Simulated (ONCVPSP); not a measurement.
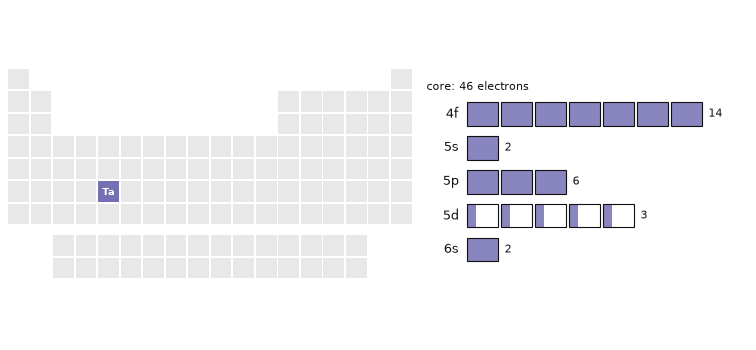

Left, the place of tantalum in the periodic table; right, the valence shells of the reference configuration: a box for each of the 2l + 1 orbitals, shaded by the share of the shell that is filled, with the electron count at the right. The shells are those of the unaltered input.

Run report: Ta, pseudopotential generation

Tantalum (Ta, Z = 73), core [Kr] 4d10, reference valence 4f14 5s2 5p6 5d3 6s2, valence charge 27. (This line and the method describe the unaltered input from which the odd one was made.) Level asked for: ONCV potential, PBE, scalar-relativistic, made with ONCVPSP 4.0.1.

## Outcome

| quantity | value |
| --- | --- |
| outcome | refused by the program |
| hardware | 1 CPU thread, shared host |

## What went wrong

The input is odd on purpose: rc of l = 3 set to 7.00 bohr. The generator stopped with the message “test_data: must have rlmax>rcmax”.

## The input
```
# ATOM AND REFERENCE CONFIGURATION
# atsym  z   nc   nv     iexc    psfile
  Ta 73.00    9    5        4      upf
#
#   n    l    f
    1    0    2.00
    2    0    2.00
    2    1    6.00
    3    0    2.00
    3    1    6.00
    3    2   10.00
    4    0    2.00
    4    1    6.00
    4    2   10.00
    4    3   14.00
    5    0    2.00
    5    1    6.00
    5    2    3.00
    6    0    2.00
#
# PSEUDOPOTENTIAL AND OPTIMIZATION
# lmax
    3
#
#   l,   rc,      ep,       ncon, nbas, qcut
    0    1.95    0.00    3    6    7.80
    1    1.55    0.00    4    8    9.50
    2    1.70    0.00    5    8    5.50
    3    7.00    0.00    4    9   17.20
#
# LOCAL POTENTIAL
# lloc, lpopt,  rc(5),   dvloc0
    4    5    0.90   -1.00
#
# VANDERBILT-KLEINMAN-BYLANDER PROJECTORs
# l, nproj, debl
    0    2    1.00
    1    1    4.00
    2    1    2.60
    3    2    2.60
#
# MODEL CORE CHARGE
# icmod, fcfact, rcfact
    1    0.45    0.00
#
# LOG DERIVATIVE ANALYSIS
# epsh1, epsh2, depsh
   -4.00    5.00    0.02
#
# OUTPUT GRID
# rlmax, drl
    6.00    0.01
#
# TEST CONFIGURATIONS
# ncnf
    4
# nvcnf
#   n    l    f
    5
    4    3   14.00
    5    0    2.00
    5    1    6.00
    5    2    3.00
    6    0    1.00
#
    5
    4    3   14.00
    5    0    2.00
    5    1    6.00
    5    2    3.00
    6    0    0.00
#
    5
    4    3   14.00
    5    0    2.00
    5    1    6.00
    5    2    2.00
    6    0    0.00
#
    5
    4    3   14.00
    5    0    2.00
    5    1    6.00
    5    2    4.00
    6    0    0.00
#
```

Launched with:
```bash
oncvpsp.x < Ta.dat > Ta.out
```

## The program's output (extracts)
```
ONCVPSP  (Optimized Norm-Conservinng Vanderbilt PSeudopotential)
scalar-relativistic version 4.0.1

ONCVPSP  (Optimized Norm-Conservinng Vanderbilt PSeudopotential)
scalar-relativistic version 4.0.1 03/01/2019

While it is not required under the terms of the GNU GPL, it is
suggested that you cite D. R. Hamann, Phys. Rev. B 88, 085117 (2013)
in any publication utilizing these pseudopotentials.

test_data: must have rlmax>rcmax
ERROR: test_data found   1 ERROR; stopping
```

Timing: the ONCVPSP run behind this lasted 0.01 s of wall time on one thread (processor not recorded).
